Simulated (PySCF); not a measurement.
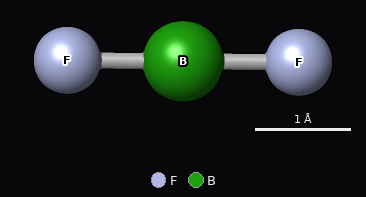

The starting structure (ball-and-stick view, seen on its broad side).

BF2 (charge +1): geometry relaxation

The run: geometry relaxation of BF2, charge +1. Method and program: HF/6-31G*, RHF (PySCF 2.14.0).

The geometry comes from this level: PBE0-D4/def2-TZVP symmetrised.

**What the program printed**
```
[file] SyntaxWarning: invalid escape sequence '\W'
  S = {(paw_set(r)[0], bool(re.search(r"spin_orbit\W+true|paw_fr", str((r.get("files") or {}).get("input") or "")) or re.search("(?i)spin.orbit\W+(value\W+)?(true|yes)|value\W+spin-orbit", json.dumps(r.get("inputs"), default=str)))) for r in records}

#|     Arguments passed to driver run_optimizer():      |#
customengine              <pyscf.geomopt.geometric_solver.PySCFEngine object>
maxiter                   80
----------------------------------------------------------
Custom engine selected.
Bonds will be generated from interatomic distances less than 1.20 times sum of covalent radii
9 internal coordinates being used (instead of 9 Cartesians)
Internal coordinate system (atoms numbered from 1):
Distance 1-2
Distance 2-3
LinearAngleX 1-2-3
LinearAngleY 1-2-3
Translation-X 1-3
Translation-Y 1-3
Translation-Z 1-3
Rotation-A 1-3
Rotation-B 1-3
Rotation-C 1-3
<class 'geometric.internal.Distance'> : 2
<class 'geometric.internal.LinearAngle'> : 2
<class 'geometric.internal.TranslationX'> : 1
<class 'geometric.internal.TranslationY'> : 1
<class 'geometric.internal.TranslationZ'> : 1
<class 'geometric.internal.RotationA'> : 1
<class 'geometric.internal.RotationB'> : 1
<class 'geometric.internal.RotationC'> : 1
> ===== Optimization Info: ====
> Job type: Energy minimization
> Maximum number of optimization cycles: 80
> Initial / maximum trust radius (Angstrom): 0.100 / 0.300
> Convergence Criteria:
> Will converge when all 5 criteria are reached:
>  |Delta-E| < 1.00e-06
>  RMS-Grad  < 3.00e-04
>  Max-Grad  < 4.50e-04
>  RMS-Disp  < 1.20e-03
>  Max-Disp  < 1.80e-03
> === End Optimization Info ===

Geometry optimization cycle 1
Cartesian coordinates (Angstrom)
 Atom        New coordinates             dX        dY        dZ
   F   0.000000   0.000000  -1.226449    0.000000  0.000000  0.000000
   B   0.000000   0.000000   0.000000    0.000000  0.000000  0.000000
   F   0.000000   0.000000   1.226449    0.000000  0.000000  0.000000

WARN: Mole.unit (angstrom) is changed to Bohr

converged SCF energy = -223.306790331496
--------------- RHF_Scanner gradients ---------------
         x                y                z
0 F    -0.0000000000    -0.0000000000    -0.0132278675
1 B     0.0000000000     0.0000000000    -0.0000000000
2 F     0.0000000000    -0.0000000000     0.0132278675
----------------------------------------------
cycle 1: E = -223.306790331  dE = -223.307  norm(grad) = 0.018707
Step    0 : Gradient = 1.080e-02/1.323e-02 (rms/max) Energy = -223.3067903315
Hessian Eigenvalues: 5.00000e-02 5.00000e-02 5.00000e-02 ... 2.50000e-01 9.25821e-01 9.25821e-01

Geometry optimization cycle 2
Cartesian coordinates (Angstrom)
 Atom        New coordinates             dX        dY        dZ
   F   0.000000   0.000000  -1.218888    0.000000  0.000000  0.007561
   B  -0.000000  -0.000000   0.000000   -0.000000 -0.000000  0.000000
   F  -0.000000  -0.000000   1.218888   -0.000000 -0.000000 -0.007561
converged SCF energy = -223.307004225719
--------------- RHF_Scanner gradients ---------------
         x                y                z
0 F     0.0000000000    -0.0000000000    -0.0016485461
1 B    -0.0000000000     0.0000000000    -0.0000000000
2 F     0.0000000000    -0.0000000000     0.0016485461
----------------------------------------------
cycle 2: E = -223.307004226  dE = -0.000213894  norm(grad) = 0.0023314
Step    1 : Displace = 6.173e-03/7.561e-03 (rms/max) Trust = 1.000e-01 (=) Grad = 1.346e-03/1.649e-03 (rms/max) E (change) = -223.3070042257 (-2.139e-04) Quality = 1.132
Hessian Eigenvalues: 5.00000e-02 5.00000e-02 5.00000e-02 ... 2.50000e-01 8.10439e-01 9.25821e-01

Geometry optimization cycle 3
Cartesian coordinates (Angstrom)
 Atom        New coordinates             dX        dY        dZ
   F   0.000000  -0.000000  -1.217812    0.000000 -0.000000  0.001076
   B   0.000000  -0.000000   0.000000    0.000000 -0.000000  0.000000
   F  -0.000000   0.000000   1.217812   -0.000000  0.000000 -0.001076
converged SCF energy = -223.307007488809
--------------- RHF_Scanner gradients ---------------
         x                y                z
0 F     0.0000000000     0.0000000000     0.0000463501
1 B    -0.0000000000    -0.0000000000    -0.0000000000
2 F     0.0000000000     0.0000000000    -0.0000463501
----------------------------------------------
cycle 3: E = -223.307007489  dE = -3.26309e-06  norm(grad) = 6.5549e-05
Step    2 : Displace = 8.789e-04/1.076e-03 (rms/max) Trust = 1.414e-01 (+) Grad = 3.784e-05/4.635e-05 (rms/max) E (change) = -223.3070074888 (-3.263e-06) Quality = 0.973
Hessian Eigenvalues: 5.00000e-02 5.00000e-02 5.00000e-02 ... 2.50000e-01 8.33225e-01 9.25821e-01

Geometry optimization cycle 4
Cartesian coordinates (Angstrom)
 Atom        New coordinates             dX        dY        dZ
   F   0.000000  -0.000000  -1.217841   -0.000000 -0.000000 -0.000029
   B   0.000000   0.000000   0.000000    0.000000  0.000000  0.000000
   F  -0.000000   0.000000   1.217841    0.000000  0.000000  0.000029
converged SCF energy = -223.307007491377
--------------- RHF_Scanner gradients ---------------
         x                y                z
0 F    -0.0000000000    -0.0000000000    -0.0000004311
1 B     0.0000000000     0.0000000000     0.0000000000
2 F    -0.0000000000    -0.0000000000     0.0000004311
----------------------------------------------
cycle 4: E = -223.307007491  dE = -2.56827e-09  norm(grad) = 6.09598e-07
```

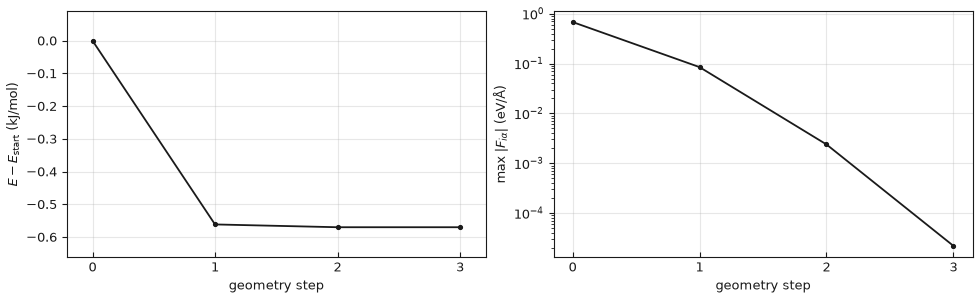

Progress of the relaxation, step by step (steps are counted from 0). Over 3 geometry steps the energy falls by 0.57 kJ/mol. Largest force component: 0.68 eV/Å at the start, under 0.0001 eV/Å at the end. The largest moves after the best rigid fit, 0.009 Å, are those of F1 and F3. B stays in place. Among the contacts that change: B2–F3 1.226 → 1.218 Å. (Atoms are counted from 1 in the order of the input.)

```
Step    3 : Displace = 2.404e-05/2.944e-05 (rms/max) Trust = 2.000e-01 (+) Grad = 3.520e-07/4.311e-07 (rms/max) E (change) = -223.3070074914 (-2.568e-09) Quality = 0.996
Hessian Eigenvalues: 5.00000e-02 5.00000e-02 5.00000e-02 ... 2.50000e-01 8.33225e-01 9.25821e-01
Converged! =D

converged: True
F           0.00000000       -0.00000000       -1.21784128
B           0.00000000        0.00000000        0.00000000
F          -0.00000000        0.00000000        1.21784128
converged SCF energy = -223.307007491378
E(HF) = -223.307007491
frequencies (1/cm) [ 454.9  454.9 1078.3 2196.6]
temperature 298.1500 [K]
pressure 101325.00 [Pa]
Rotational constants [GHz] inf 8.96786 8.96786
Symmetry number 2
Zero-point energy (ZPE) 0.00953 [Eh]   25029.667 [J/mol]
                           tot       elec      trans        rot        vib
Entropy [J/mol/K]       220.992      0.000    157.234     56.933      6.824
Cv [J/mol/K]             33.359      0.000     12.472      8.314     12.572
Cp [J/mol/K]             41.673      0.000     20.786      8.314     12.572
Internal energy [J/mol]                      3718.434   2478.956  26465.296
Internal energy [Eh]   -223.29457  -223.30701
Enthalpy [J/mol]                             6197.391   2478.956  26465.296
Enthalpy [Eh]          -223.29362
Gibbs free energy [J/mol]                  -40681.965 -14495.732  24430.646
Gibbs free energy [Eh] -223.31872
```

**Trajectory as extended XYZ (Å, eV, eV/Å), 4 frames, from step=0 to step=3**
```
3
Properties=species:S:1:pos:R:3:forces:R:3 step=0 energy=-6076.48732
F     0.0000    0.0000   -1.2264    0.0000   0.0000   0.6802
B     0.0000    0.0000    0.0000    0.0000   0.0000   0.0000
F     0.0000    0.0000    1.2264    0.0000   0.0000  -0.6802
3
Properties=species:S:1:pos:R:3:forces:R:3 step=1 energy=-6076.49314
F     0.0000    0.0000   -1.2189    0.0000   0.0000   0.0848
B     0.0000    0.0000    0.0000    0.0000   0.0000   0.0000
F     0.0000    0.0000    1.2189    0.0000   0.0000  -0.0848
3
Properties=species:S:1:pos:R:3:forces:R:3 step=2 energy=-6076.49323
F     0.0000    0.0000   -1.2178    0.0000   0.0000  -0.0024
B     0.0000    0.0000    0.0000    0.0000   0.0000   0.0000
F     0.0000    0.0000    1.2178    0.0000   0.0000   0.0024
3
Properties=species:S:1:pos:R:3:forces:R:3 step=3 energy=-6076.49323
F     0.0000    0.0000   -1.2178    0.0000   0.0000   0.0000
B     0.0000    0.0000    0.0000    0.0000   0.0000   0.0000
F     0.0000    0.0000    1.2178    0.0000   0.0000   0.0000
```

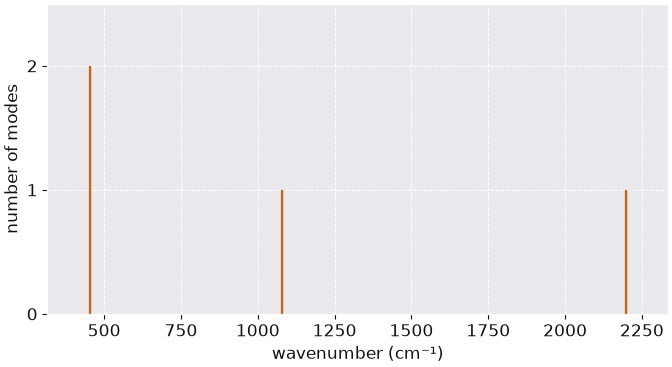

Harmonic vibrational wavenumbers from the force constants; neighbouring modes closer than 8 cm⁻¹ are counted in one stick. 4 modes from 455 to 2197 cm⁻¹, none imaginary.

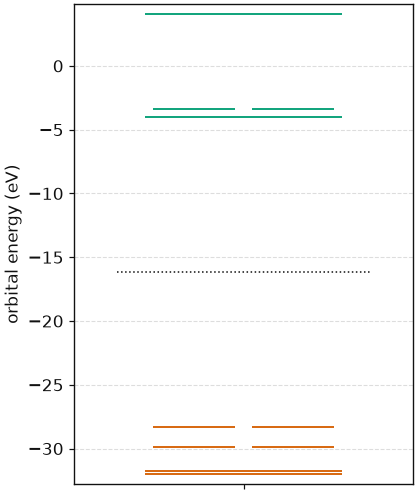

Orbital energies near the frontier; the dotted line parts filled from empty levels, and levels within 0.02 eV of each other stand side by side. Highest filled −28.30 eV, lowest empty −3.98 eV, 24.32 eV apart.

This output came from the following input.

**Input file (run.py)**
```python
# F[B+]F
import numpy
from pyscf import gto, scf, symm
from pyscf.hessian import thermo
from pyscf.geomopt.geometric_solver import kernel as optimise

mol = gto.M(
    atom='start.xyz',
    max_memory=1860,
    charge=1,
    verbose=3,
    basis='6-31g*',
)

mf = scf.RHF(mol)
mf.conv_tol = 1e-10
converged, mol_eq = optimise(mf, maxsteps=80)
print('converged:', converged)
print(mol_eq.tostring())

mf.reset(mol_eq)
mol = mol_eq
mf.kernel()
etot = mf.e_tot
print('E(%s) = %.9f' % ('HF', etot))
hess = mf.Hessian().kernel()
modes = thermo.harmonic_analysis(mol, hess)
print('frequencies (1/cm)', numpy.round(modes['freq_wavenumber'], 1))
symm.geom.TOLERANCE = 1e-3  # for the symmetry number
th = thermo.thermo(mf, modes['freq_au'], 298.15, 101325)
thermo.dump_thermo(mol, th)
```

**File start.xyz**
```
3
BF2
F      0.000000     0.000000    -1.226449
B      0.000000     0.000000     0.000000
F      0.000000     0.000000     1.226449
```

Launch command:
```bash
OMP_NUM_THREADS=1 python run.py
```

**Key numbers**

```csv
quantity,value
outcome,converged
total energy,−223.307007 hartree
basis functions,42
HOMO,−28.30 eV
LUMO,−3.98 eV
zero-point energy,0.009533 hartree
"wavenumbers, lowest and highest",455 and 2197 cm⁻¹
hardware,"1 thread of Arm Neoverse V2, 112 GiB of memory available, shared host"
wall time,5.4 s
peak memory,0.14 GiB
```

**Notes**

Further notes kept with the run: dipole of an ion depends on the origin.
